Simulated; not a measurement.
## Electronic structure of CH3BF2O···HF in real space

```yaml
atoms:
  - { symbol: B, position_ang: [-0.1119, -1.2044, -0.0002] }
  - { symbol: F, position_ang: [0.8736, -1.2474, -1.3697] }
  - { symbol: F, position_ang: [-1.0597, -2.1140, -0.1835] }
  - { symbol: F, position_ang: [0.6744, -1.3077, 1.0714] }
  - { symbol: H, position_ang: [0.3913, -0.2580, -1.3039] }
  - { symbol: O, position_ang: [-0.4519, 0.1640, -0.4327] }
  - { symbol: C, position_ang: [-0.1310, 1.2764, 0.3994] }
  - { symbol: H, position_ang: [-0.7765, 1.2635, 1.2781] }
  - { symbol: H, position_ang: [-0.3212, 2.1810, -0.1759] }
  - { symbol: H, position_ang: [0.9131, 1.2462, 0.7170] }
```

A transition-state structure; geometry: PBE0-D4/def2-TZVP.

Theory: RKS PBE0-D4/def2-TZVPP.

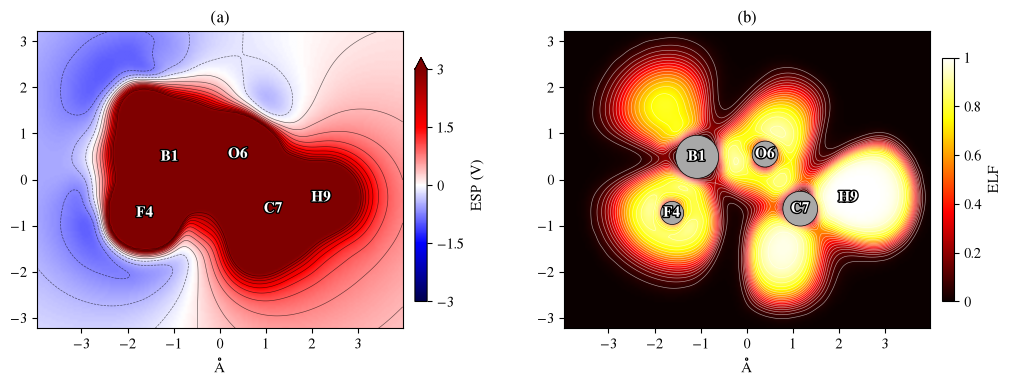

Figure 1. (a) electrostatic potential; (b) electron localisation function on the plane of atoms F4, B1 and O6. Grey discs cover the atomic cores in the ELF map.

What does the map show?

The plane passes through B, F, O, C and H nuclei.
B–F (1.33 Å): the ELF peaks at about 0.85 between the atoms (a polar covalent bond).
C–O (1.43 Å): the ELF peaks at about 0.85 between the atoms (a polar covalent bond).
B–O (1.47 Å): the ELF peaks at about 0.90 between the atoms, as expected for a polar covalent bond.
C–H (1.09 Å): the ELF climbs to about 1 towards the hydrogen, as it does in any bond to H (a covalent bond by its length).
The ELF also peaks beside F4 and O6, away from the bonds: lone-pair regions.
Outside the dense part of the complex the potential is most negative (−1.0 V) near F3, which lies off the plane.

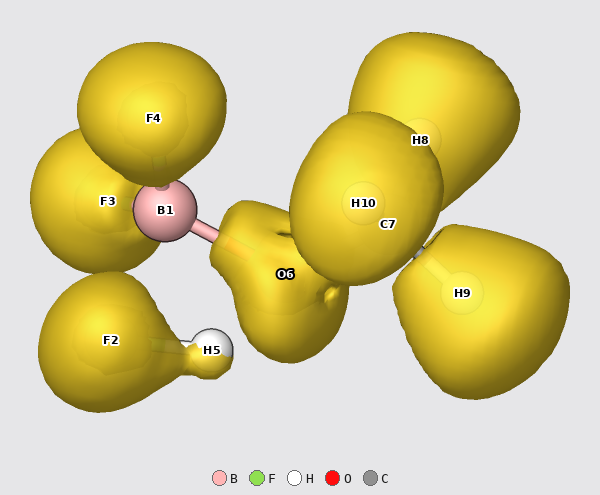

Figure 2. Isosurface of the electron localisation function at 0.75 (yellow), seen at a tilt. Only the valence region is drawn (cores and ρ < 0.01 e/Å³ removed).

Where are the electrons localised?

At this value the surface marks out three regions around hydrogen nuclei, two regions on F in which the atom's valence shell and bonds are merged, one region on O in which the atom's valence shell and bonds are merged and one joined region spread over several atoms (F, H), in which their bonds and any lone pairs are merged. Profiles from the grid: O6···H5 (1.28 Å): the ELF peaks at about 0.85 between the atoms.

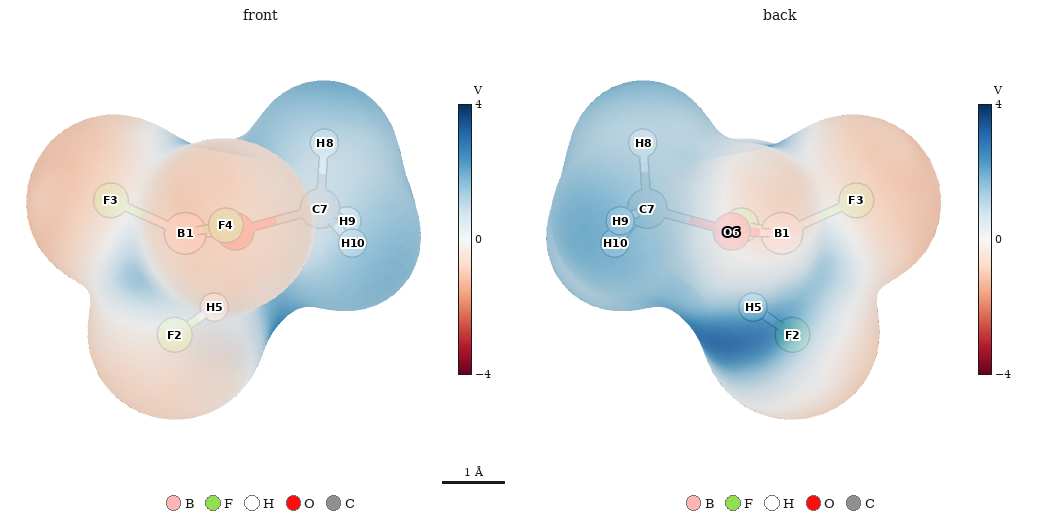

Figure 3. The electrostatic potential painted on the density surface at 0.004 e/bohr³, seen from the front and from behind; red is negative and blue positive.

Describe the electrostatic potential map.

The most negative region (about −1.0 V) lies over F3, the most positive (about +3.0 V) over H5.

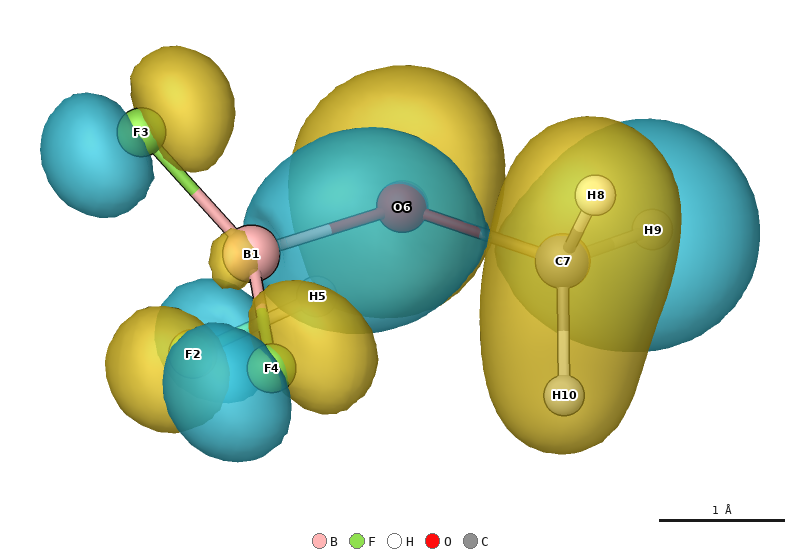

Figure 4. The HOMO−1 at ±0.1 Å⁻³ᐟ² (yellow and cyan are the two phases), seen from one side.

What is the character of this orbital?

It lies mainly on O6 (about 40 %), C7 (about 20 %), H9 (about 10 %) and F4 (about 5 %). Its energy is −10.54 eV.

Timing: the PBE0-D4/def2-TZVPP run behind this (10 atoms in its input) needed 1.4 s (wall time) on 8 threads of Arm Neoverse V1. Launch command: `dft run in.yaml --threads 8 --pin off --events-out ev --progress --plain --max-ram 19148MiB`. The host was shared, so the time is rough. The program was a development build.
